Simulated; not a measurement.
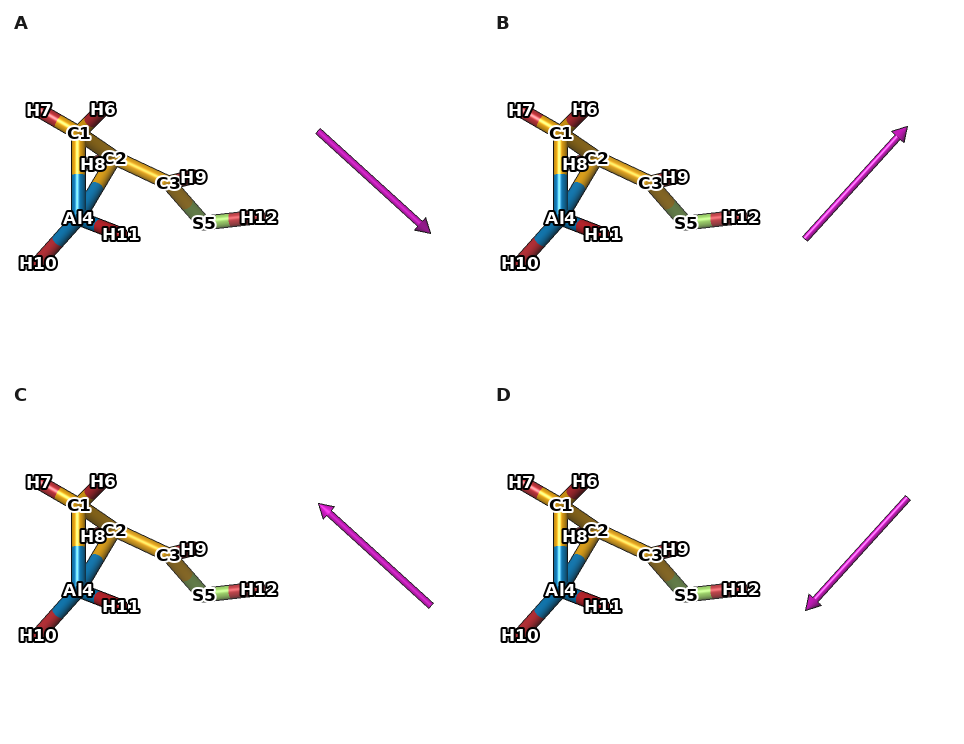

The same molecule four times, each with an arrow. The geometry was computed by an optimisation with PBE-D4/def2-SVP. No frequency run is at hand to confirm it as a minimum. Properties computed with RKS PBE-D4/def2-SVP.

Which arrow points along the dipole moment, from the negative to the positive end?

B. The dipole moment is 1.72 D; it points from the side of H10 to the side of H12 (the outermost atoms at the two ends).

Timing: the run behind this (12 atoms in its input) needed 57 s of wall time on 4 threads of Arm Neoverse V2. The host was shared, and the program was a development build.
